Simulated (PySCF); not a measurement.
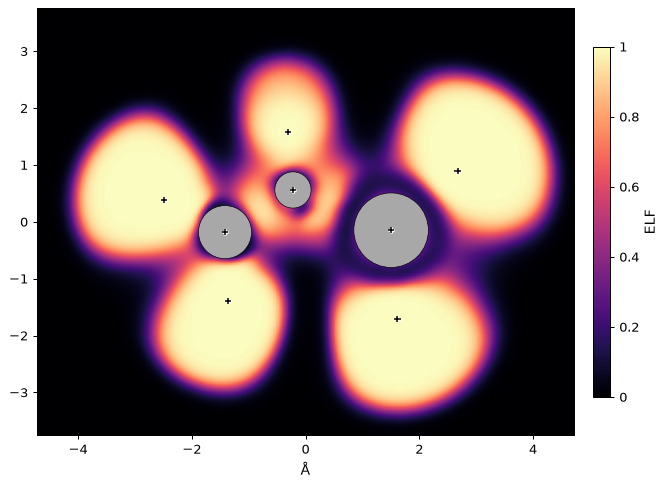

The electron localisation function on a plane through atoms (crosses mark nuclei in the plane; grey discs cover the cores).

All numbers below come from PySCF 2.14.0, Gaussian-basis quantum chemistry of an isolated molecule with PySCF, energy and nuclear gradient, functional PBE0.

Candidates:
A. BGaH5N (SMILES B[NH][GaH2])
B. CFSi2 (SMILES F[Si+]=C=[Si]) (charge +1)
C. BH6NO (SMILES [NH3+][BH2-]O)

> Which system is this?

Candidate A: BGaH5N on the molecular plane, which holds B, Ga, N and H. B–N (1.41 Å): the ELF peaks at about 0.95 between the atoms; a short, strongly polar bond. Ga–N (1.87 Å): the ELF peaks at about 0.90 in the valence shell of N, 0.6 Å from its nucleus, and is about 0.35 at the midpoint.

Timing: 3 timed runs behind this (inputs of 4 to 9 atoms) needed 11 to 18 s of wall time each, on 2 threads of Arm Neoverse V1 or Arm Neoverse V2. The hosts were shared with other jobs.
